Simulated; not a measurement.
# Run report: CH$_{6}$OSn, molecular dynamics (part 1 of 3)

The run: molecular dynamics of CH$_{6}$OSn. Method and program: RKS B3LYP-D4/def2-SVP.

It belongs to a series of runs on one base structure; here: dynamics from the highest image of the converged band.

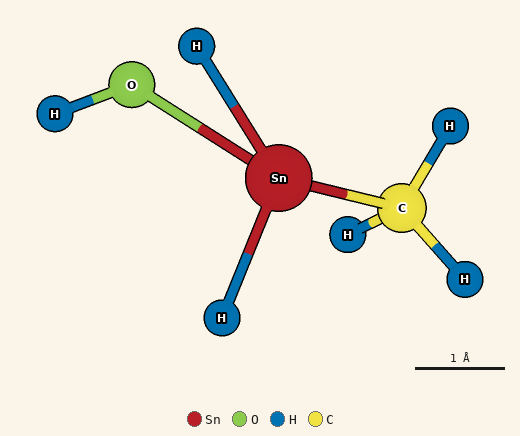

*The starting structure (ball-and-stick view, seen at a tilt). Sticks mark near contacts.*

## Input
```yaml
crystal:
  periodic: [false, false, false]
  atoms:
    - { symbol: Sn, position_ang: [0.084014, -0.105141, -0.351465] }
    - { symbol: O, position_ang: [1.048948, 0.372738, 1.570719] }
    - { symbol: H, position_ang: [1.001218, -0.377376, 2.18714] }
    - { symbol: H, position_ang: [1.727635, -0.206263, 0.301819] }
    - { symbol: C, position_ang: [-1.009228, 1.729727, -0.771634] }
    - { symbol: H, position_ang: [-1.810514, 1.548933, -1.502789] }
    - { symbol: H, position_ang: [-1.449257, 2.060259, 0.182233] }
    - { symbol: H, position_ang: [-0.327795, 2.503934, -1.148822] }
    - { symbol: H, position_ang: [-1.13032, -1.30271, 0.028501] }
basis:
  gaussian: { orbitals: def2-SVP }
hamiltonian:
  xc: b3lyp
  dispersion: d4
md:
  timestep: 0.5
  n_steps: 200
  ensemble: nve
  temperature: 300.0
  initial_velocities: maxwell_boltzmann
  seed: 7701
```

Run as:
```bash
dft run input.yaml --threads 2 --pin off --max-ram 3072MiB --backend cpu --events-out ev --progress --plain --runs-dir out
```

## What the program printed
```
Engine: dft, x86_64-unknown-linux-gnu
Functional definition: B3LYP
  parameter a0 = 0.2
  parameter ax = 0.72
  parameter ac = 0.81
  exchange = (1 - a0 - ax)*slater_x + ax*b88_x + a0*exact_x
  correlation = (1 - ac)*vwn_rpa_c + ac*lyp_c
1006 factors; integrals over basis functions are off by at most 3.1e-4 eV
mean field evaluation 1: about -8999.1783 eV, gradient 7.2e1 eV
mean field evaluation 2: about -8924.8591 eV, gradient 1.7e2 eV
mean field evaluation 4: about -9009.9119 eV, gradient 1.7e1 eV
mean field evaluation 8: about -9010.6569 eV, gradient 1.7e-1 eV
mean field evaluation 16: about -9010.6570 eV, gradient 4.5e-5 eV
mean field -9010.65703474 eV, -331.1355383839 hartree, gradient 4.5e-5 eV, S^2 0.000000; 0 other end points of the search recorded, 0 dependent functions left out
the calculation of the forces begins
reference -9010.65728009 eV, -331.1355474003 hartree; 21, 21 occupied and 63, 63 virtual orbitals, 1006 factors
md step     0: t =     0.00 fs  T =   300.0 K  F+E_penalty+E_count = -9010.88043490 eV  E_kin = 0.271446 eV  conserved = -9010.60898890 eV  (27 SCF iters)
these checks for a lower state are left out or cut short: starts, cluster_reference, orbital_swaps, neighbouring_geometries, increment
1006 factors; integrals over basis functions are off by at most 3.1e-4 eV
mean field -9010.64996100 eV, -331.1352784290 hartree, gradient 2.1e-5 eV, S^2 0.000000; 0 other end points of the search recorded, 0 dependent functions left out
the calculation of the forces begins
reference -9010.65020640 eV, -331.1352874470 hartree; 21, 21 occupied and 63, 63 virtual orbitals, 1006 factors
md step     1: t =     0.50 fs  T =   292.5 K  F+E_penalty+E_count = -9010.87352144 eV  E_kin = 0.264628 eV  conserved = -9010.60889374 eV  (31 SCF iters, 3 dispersion substeps)
[... from here on the SCF iterations and repeated set-up lines of each step are left out, up to the last step ...]
md step     2: t =     1.00 fs  T =   271.6 K  F+E_penalty+E_count = -9010.85438622 eV  E_kin = 0.245776 eV  conserved = -9010.60861061 eV  (31 SCF iters, 3 dispersion substeps)
md step     3: t =     1.50 fs  T =   242.4 K  F+E_penalty+E_count = -9010.82753160 eV  E_kin = 0.219301 eV  conserved = -9010.60823068 eV  (31 SCF iters, 3 dispersion substeps)
md step     4: t =     2.00 fs  T =   211.2 K  F+E_penalty+E_count = -9010.79898859 eV  E_kin = 0.191125 eV  conserved = -9010.60786359 eV  (31 SCF iters, 3 dispersion substeps)
md step     5: t =     2.50 fs  T =   184.5 K  F+E_penalty+E_count = -9010.77458455 eV  E_kin = 0.166979 eV  conserved = -9010.60760575 eV  (31 SCF iters, 3 dispersion substeps)
md step     6: t =     3.00 fs  T =   166.8 K  F+E_penalty+E_count = -9010.75842701 eV  E_kin = 0.150916 eV  conserved = -9010.60751123 eV  (30 SCF iters, 3 dispersion substeps)
md step     7: t =     3.50 fs  T =   159.7 K  F+E_penalty+E_count = -9010.75204251 eV  E_kin = 0.144462 eV  conserved = -9010.60758048 eV  (31 SCF iters, 3 dispersion substeps)
md step     8: t =     4.00 fs  T =   162.0 K  F+E_penalty+E_count = -9010.75436611 eV  E_kin = 0.146600 eV  conserved = -9010.60776617 eV  (31 SCF iters, 3 dispersion substeps)
md step     9: t =     4.50 fs  T =   170.7 K  F+E_penalty+E_count = -9010.76248644 eV  E_kin = 0.154492 eV  conserved = -9010.60799419 eV  (31 SCF iters, 3 dispersion substeps)
md step    10: t =     5.00 fs  T =   182.0 K  F+E_penalty+E_count = -9010.77282131 eV  E_kin = 0.164633 eV  conserved = -9010.60818794 eV  (31 SCF iters, 3 dispersion substeps)
md step    11: t =     5.50 fs  T =   192.4 K  F+E_penalty+E_count = -9010.78233861 eV  E_kin = 0.174051 eV  conserved = -9010.60828745 eV  (31 SCF iters, 3 dispersion substeps)
md step    12: t =     6.00 fs  T =   200.3 K  F+E_penalty+E_count = -9010.78950833 eV  E_kin = 0.181247 eV  conserved = -9010.60826166 eV  (30 SCF iters, 3 dispersion substeps)
md step    13: t =     6.50 fs  T =   206.3 K  F+E_penalty+E_count = -9010.79477954 eV  E_kin = 0.186663 eV  conserved = -9010.60811627 eV  (31 SCF iters, 3 dispersion substeps)
md step    14: t =     7.00 fs  T =   212.8 K  F+E_penalty+E_count = -9010.80045972 eV  E_kin = 0.192563 eV  conserved = -9010.60789678 eV  (31 SCF iters, 3 dispersion substeps)
md step    15: t =     7.50 fs  T =   223.6 K  F+E_penalty+E_count = -9010.80996750 eV  E_kin = 0.202287 eV  conserved = -9010.60768030 eV  (31 SCF iters, 3 dispersion substeps)
md step    16: t =     8.00 fs  T =   242.1 K  F+E_penalty+E_count = -9010.82661912 eV  E_kin = 0.219072 eV  conserved = -9010.60754700 eV  (31 SCF iters, 3 dispersion substeps)
md step    17: t =     8.50 fs  T =   270.6 K  F+E_penalty+E_count = -9010.85240496 eV  E_kin = 0.244868 eV  conserved = -9010.60753727 eV  (27 SCF iters, 3 dispersion substeps)
md step    18: t =     9.00 fs  T =   309.2 K  F+E_penalty+E_count = -9010.88740060 eV  E_kin = 0.279780 eV  conserved = -9010.60762083 eV  (31 SCF iters, 3 dispersion substeps)
md step    19: t =     9.50 fs  T =   356.5 K  F+E_penalty+E_count = -9010.93025212 eV  E_kin = 0.322545 eV  conserved = -9010.60770665 eV  (31 SCF iters, 3 dispersion substeps)
md step    20: t =    10.00 fs  T =   411.0 K  F+E_penalty+E_count = -9010.97958293 eV  E_kin = 0.371892 eV  conserved = -9010.60769100 eV  (31 SCF iters, 3 dispersion substeps)
md step    21: t =    10.50 fs  T =   473.1 K  F+E_penalty+E_count = -9011.03561433 eV  E_kin = 0.428100 eV  conserved = -9010.60751396 eV  (30 SCF iters, 3 dispersion substeps)
md step    22: t =    11.00 fs  T =   545.9 K  F+E_penalty+E_count = -9011.10114907 eV  E_kin = 0.493943 eV  conserved = -9010.60720581 eV  (29 SCF iters, 3 dispersion substeps)
md step    23: t =    11.50 fs  T =   634.7 K  F+E_penalty+E_count = -9011.18122340 eV  E_kin = 0.574290 eV  conserved = -9010.60693299 eV  (30 SCF iters, 3 dispersion substeps)
md step    24: t =    12.00 fs  T =   744.6 K  F+E_penalty+E_count = -9011.28076919 eV  E_kin = 0.673701 eV  conserved = -9010.60706836 eV  (30 SCF iters, 3 dispersion substeps)
md step    25: t =    12.50 fs  T =   874.3 K  F+E_penalty+E_count = -9011.39934088 eV  E_kin = 0.791061 eV  conserved = -9010.60828017 eV  (29 SCF iters, 3 dispersion substeps)
md step    26: t =    13.00 fs  T =  1006.3 K  F+E_penalty+E_count = -9011.52199379 eV  E_kin = 0.910540 eV  conserved = -9010.61145382 eV  (30 SCF iters, 3 dispersion substeps)
md step    27: t =    13.50 fs  T =  1095.9 K  F+E_penalty+E_count = -9011.60841791 eV  E_kin = 0.991583 eV  conserved = -9010.61683445 eV  (28 SCF iters, 3 dispersion substeps)
md step    28: t =    14.00 fs  T =  1075.2 K  F+E_penalty+E_count = -9011.59436175 eV  E_kin = 0.972831 eV  conserved = -9010.62153104 eV  (28 SCF iters, 3 dispersion substeps)
md step    29: t =    14.50 fs  T =   908.6 K  F+E_penalty+E_count = -9011.43977392 eV  E_kin = 0.822140 eV  conserved = -9010.61763388 eV  (28 SCF iters, 3 dispersion substeps)
md step    30: t =    15.00 fs  T =   699.0 K  F+E_penalty+E_count = -9011.23459252 eV  E_kin = 0.632436 eV  conserved = -9010.60215633 eV  (28 SCF iters, 3 dispersion substeps)
md step    31: t =    15.50 fs  T =   679.0 K  F+E_penalty+E_count = -9011.20888552 eV  E_kin = 0.614346 eV  conserved = -9010.59453905 eV  (28 SCF iters, 3 dispersion substeps)
md step    32: t =    16.00 fs  T =   945.6 K  F+E_penalty+E_count = -9011.46421528 eV  E_kin = 0.855641 eV  conserved = -9010.60857398 eV  (28 SCF iters, 3 dispersion substeps)
md step    33: t =    16.50 fs  T =  1307.4 K  F+E_penalty+E_count = -9011.80621962 eV  E_kin = 1.182998 eV  conserved = -9010.62322137 eV  (29 SCF iters, 3 dispersion substeps)
md step    34: t =    17.00 fs  T =  1529.5 K  F+E_penalty+E_count = -9012.00870708 eV  E_kin = 1.383944 eV  conserved = -9010.62476280 eV  (28 SCF iters, 3 dispersion substeps)
md step    35: t =    17.50 fs  T =  1547.2 K  F+E_penalty+E_count = -9012.01918851 eV  E_kin = 1.399966 eV  conserved = -9010.61922279 eV  (29 SCF iters, 3 dispersion substeps)
md step    36: t =    18.00 fs  T =  1421.4 K  F+E_penalty+E_count = -9011.89953186 eV  E_kin = 1.286124 eV  conserved = -9010.61340795 eV  (26 SCF iters, 3 dispersion substeps)
md step    37: t =    18.50 fs  T =  1236.5 K  F+E_penalty+E_count = -9011.72824043 eV  E_kin = 1.118770 eV  conserved = -9010.60947021 eV  (29 SCF iters, 3 dispersion substeps)
md step    38: t =    19.00 fs  T =  1055.4 K  F+E_penalty+E_count = -9011.56228341 eV  E_kin = 0.954977 eV  conserved = -9010.60730623 eV  (30 SCF iters, 3 dispersion substeps)
md step    39: t =    19.50 fs  T =   915.0 K  F+E_penalty+E_count = -9011.43428024 eV  E_kin = 0.827918 eV  conserved = -9010.60636191 eV  (30 SCF iters, 3 dispersion substeps)
md step    40: t =    20.00 fs  T =   831.7 K  F+E_penalty+E_count = -9011.35862800 eV  E_kin = 0.752565 eV  conserved = -9010.60606280 eV  (30 SCF iters, 3 dispersion substeps)
md step    41: t =    20.50 fs  T =   811.0 K  F+E_penalty+E_count = -9011.33978083 eV  E_kin = 0.733808 eV  conserved = -9010.60597310 eV  (29 SCF iters, 3 dispersion substeps)
md step    42: t =    21.00 fs  T =   854.6 K  F+E_penalty+E_count = -9011.37916149 eV  E_kin = 0.773229 eV  conserved = -9010.60593232 eV  (30 SCF iters, 3 dispersion substeps)
md step    43: t =    21.50 fs  T =   963.3 K  F+E_penalty+E_count = -9011.47755971 eV  E_kin = 0.871602 eV  conserved = -9010.60595732 eV  (30 SCF iters, 3 dispersion substeps)
md step    44: t =    22.00 fs  T =  1136.8 K  F+E_penalty+E_count = -9011.63491376 eV  E_kin = 1.028592 eV  conserved = -9010.60632225 eV  (29 SCF iters, 3 dispersion substeps)
md step    45: t =    22.50 fs  T =  1368.6 K  F+E_penalty+E_count = -9011.84603811 eV  E_kin = 1.238342 eV  conserved = -9010.60769629 eV  (29 SCF iters, 3 dispersion substeps)
md step    46: t =    23.00 fs  T =  1634.9 K  F+E_penalty+E_count = -9012.09034720 eV  E_kin = 1.479320 eV  conserved = -9010.61102702 eV  (28 SCF iters, 3 dispersion substeps)
md step    47: t =    23.50 fs  T =  1880.5 K  F+E_penalty+E_count = -9012.31885958 eV  E_kin = 1.701539 eV  conserved = -9010.61732061 eV  (28 SCF iters, 3 dispersion substeps)
md step    48: t =    24.00 fs  T =  2009.1 K  F+E_penalty+E_count = -9012.44381332 eV  E_kin = 1.817863 eV  conserved = -9010.62594999 eV  (27 SCF iters, 3 dispersion substeps)
md step    49: t =    24.50 fs  T =  1910.2 K  F+E_penalty+E_count = -9012.35833099 eV  E_kin = 1.728349 eV  conserved = -9010.62998217 eV  (27 SCF iters, 3 dispersion substeps)
md step    50: t =    25.00 fs  T =  1582.5 K  F+E_penalty+E_count = -9012.04760788 eV  E_kin = 1.431886 eV  conserved = -9010.61572222 eV  (27 SCF iters, 3 dispersion substeps)
md step    51: t =    25.50 fs  T =  1288.6 K  F+E_penalty+E_count = -9011.75657553 eV  E_kin = 1.165993 eV  conserved = -9010.59058231 eV  (29 SCF iters, 3 dispersion substeps)
md step    52: t =    26.00 fs  T =  1368.3 K  F+E_penalty+E_count = -9011.83335036 eV  E_kin = 1.238039 eV  conserved = -9010.59531109 eV  (26 SCF iters, 3 dispersion substeps)
md step    53: t =    26.50 fs  T =  1760.5 K  F+E_penalty+E_count = -9012.21463824 eV  E_kin = 1.592980 eV  conserved = -9010.62165813 eV  (28 SCF iters, 3 dispersion substeps)
md step    54: t =    27.00 fs  T =  2091.9 K  F+E_penalty+E_count = -9012.52408979 eV  E_kin = 1.892833 eV  conserved = -9010.63125675 eV  (28 SCF iters, 3 dispersion substeps)
md step    55: t =    27.50 fs  T =  2157.3 K  F+E_penalty+E_count = -9012.57702347 eV  E_kin = 1.951950 eV  conserved = -9010.62507340 eV  (25 SCF iters, 3 dispersion substeps)
md step    56: t =    28.00 fs  T =  1999.6 K  F+E_penalty+E_count = -9012.42567027 eV  E_kin = 1.809318 eV  conserved = -9010.61635257 eV  (28 SCF iters, 3 dispersion substeps)
md step    57: t =    28.50 fs  T =  1739.6 K  F+E_penalty+E_count = -9012.18425451 eV  E_kin = 1.574021 eV  conserved = -9010.61023355 eV  (28 SCF iters, 3 dispersion substeps)
md step    58: t =    29.00 fs  T =  1474.8 K  F+E_penalty+E_count = -9011.94130106 eV  E_kin = 1.334468 eV  conserved = -9010.60683321 eV  (30 SCF iters, 3 dispersion substeps)
md step    59: t =    29.50 fs  T =  1263.7 K  F+E_penalty+E_count = -9011.74865896 eV  E_kin = 1.143413 eV  conserved = -9010.60524579 eV  (30 SCF iters, 3 dispersion substeps)
md step    60: t =    30.00 fs  T =  1134.5 K  F+E_penalty+E_count = -9011.63126463 eV  E_kin = 1.026552 eV  conserved = -9010.60471311 eV  (30 SCF iters, 3 dispersion substeps)
md step    61: t =    30.50 fs  T =  1097.3 K  F+E_penalty+E_count = -9011.59761024 eV  E_kin = 0.992859 eV  conserved = -9010.60475141 eV  (30 SCF iters, 3 dispersion substeps)
md step    62: t =    31.00 fs  T =  1151.6 K  F+E_penalty+E_count = -9011.64717060 eV  E_kin = 1.042019 eV  conserved = -9010.60515139 eV  (30 SCF iters, 3 dispersion substeps)
md step    63: t =    31.50 fs  T =  1290.6 K  F+E_penalty+E_count = -9011.77368732 eV  E_kin = 1.167724 eV  conserved = -9010.60596359 eV  (30 SCF iters, 3 dispersion substeps)
md step    64: t =    32.00 fs  T =  1499.4 K  F+E_penalty+E_count = -9011.96428810 eV  E_kin = 1.356677 eV  conserved = -9010.60761060 eV  (30 SCF iters, 3 dispersion substeps)
md step    65: t =    32.50 fs  T =  1748.6 K  F+E_penalty+E_count = -9012.19307914 eV  E_kin = 1.582153 eV  conserved = -9010.61092592 eV  (30 SCF iters, 3 dispersion substeps)
md step    66: t =    33.00 fs  T =  1981.2 K  F+E_penalty+E_count = -9012.40968693 eV  E_kin = 1.792669 eV  conserved = -9010.61701825 eV  (28 SCF iters, 3 dispersion substeps)
md step    67: t =    33.50 fs  T =  2101.2 K  F+E_penalty+E_count = -9012.52706620 eV  E_kin = 1.901232 eV  conserved = -9010.62583419 eV  (27 SCF iters, 3 dispersion substeps)
md step    68: t =    34.00 fs  T =  1990.4 K  F+E_penalty+E_count = -9012.43258011 eV  E_kin = 1.800961 eV  conserved = -9010.63161943 eV  (27 SCF iters, 3 dispersion substeps)
md step    69: t =    34.50 fs  T =  1619.5 K  F+E_penalty+E_count = -9012.08539596 eV  E_kin = 1.465314 eV  conserved = -9010.62008189 eV  (28 SCF iters, 3 dispersion substeps)
md step    70: t =    35.00 fs  T =  1225.8 K  F+E_penalty+E_count = -9011.70169107 eV  E_kin = 1.109115 eV  conserved = -9010.59257647 eV  (28 SCF iters, 3 dispersion substeps)
md step    71: t =    35.50 fs  T =  1195.2 K  F+E_penalty+E_count = -9011.67258112 eV  E_kin = 1.081444 eV  conserved = -9010.59113746 eV  (30 SCF iters, 3 dispersion substeps)
md step    72: t =    36.00 fs  T =  1546.6 K  F+E_penalty+E_count = -9012.01760886 eV  E_kin = 1.399375 eV  conserved = -9010.61823424 eV  (28 SCF iters, 3 dispersion substeps)
md step    73: t =    36.50 fs  T =  1904.4 K  F+E_penalty+E_count = -9012.35442265 eV  E_kin = 1.723171 eV  conserved = -9010.63125198 eV  (26 SCF iters, 3 dispersion substeps)
md step    74: t =    37.00 fs  T =  2012.1 K  F+E_penalty+E_count = -9012.44686047 eV  E_kin = 1.820564 eV  conserved = -9010.62629617 eV  (28 SCF iters, 3 dispersion substeps)
md step    75: t =    37.50 fs  T =  1883.5 K  F+E_penalty+E_count = -9012.32179288 eV  E_kin = 1.704248 eV  conserved = -9010.61754473 eV  (28 SCF iters, 3 dispersion substeps)
md step    76: t =    38.00 fs  T =  1633.7 K  F+E_penalty+E_count = -9012.08944190 eV  E_kin = 1.478246 eV  conserved = -9010.61119615 eV  (29 SCF iters, 3 dispersion substeps)
md step    77: t =    38.50 fs  T =  1362.2 K  F+E_penalty+E_count = -9011.84010226 eV  E_kin = 1.232553 eV  conserved = -9010.60754936 eV  (30 SCF iters, 3 dispersion substeps)
md step    78: t =    39.00 fs  T =  1131.0 K  F+E_penalty+E_count = -9011.62899244 eV  E_kin = 1.023368 eV  conserved = -9010.60562454 eV  (30 SCF iters, 3 dispersion substeps)
md step    79: t =    39.50 fs  T =   974.3 K  F+E_penalty+E_count = -9011.48628050 eV  E_kin = 0.881606 eV  conserved = -9010.60467437 eV  (29 SCF iters, 3 dispersion substeps)
md step    80: t =    40.00 fs  T =   909.1 K  F+E_penalty+E_count = -9011.42694113 eV  E_kin = 0.822611 eV  conserved = -9010.60433049 eV  (30 SCF iters, 3 dispersion substeps)
md step    81: t =    40.50 fs  T =   941.5 K  F+E_penalty+E_count = -9011.45636294 eV  E_kin = 0.851859 eV  conserved = -9010.60450407 eV  (30 SCF iters, 3 dispersion substeps)
md step    82: t =    41.00 fs  T =  1068.2 K  F+E_penalty+E_count = -9011.57181397 eV  E_kin = 0.966523 eV  conserved = -9010.60529054 eV  (30 SCF iters, 3 dispersion substeps)
md step    83: t =    41.50 fs  T =  1275.2 K  F+E_penalty+E_count = -9011.76088747 eV  E_kin = 1.153864 eV  conserved = -9010.60702390 eV  (30 SCF iters, 3 dispersion substeps)
md step    84: t =    42.00 fs  T =  1531.7 K  F+E_penalty+E_count = -9011.99629149 eV  E_kin = 1.385905 eV  conserved = -9010.61038693 eV  (30 SCF iters, 3 dispersion substeps)
md step    85: t =    42.50 fs  T =  1779.6 K  F+E_penalty+E_count = -9012.22656031 eV  E_kin = 1.610184 eV  conserved = -9010.61637656 eV  (28 SCF iters, 3 dispersion substeps)
md step    86: t =    43.00 fs  T =  1922.8 K  F+E_penalty+E_count = -9012.36502958 eV  E_kin = 1.739799 eV  conserved = -9010.62523017 eV  (28 SCF iters, 3 dispersion substeps)
md step    87: t =    43.50 fs  T =  1838.7 K  F+E_penalty+E_count = -9012.29604511 eV  E_kin = 1.663684 eV  conserved = -9010.63236146 eV  (27 SCF iters, 3 dispersion substeps)
```

The B3LYP-D4/def2-SVP dynamics run behind this (9 atoms in its input) took 3.9 min on 2 threads of Intel Xeon 6975P-C (Granite Rapids), with a peak memory of 0.19 GiB. The host was shared, and the program was a development build.
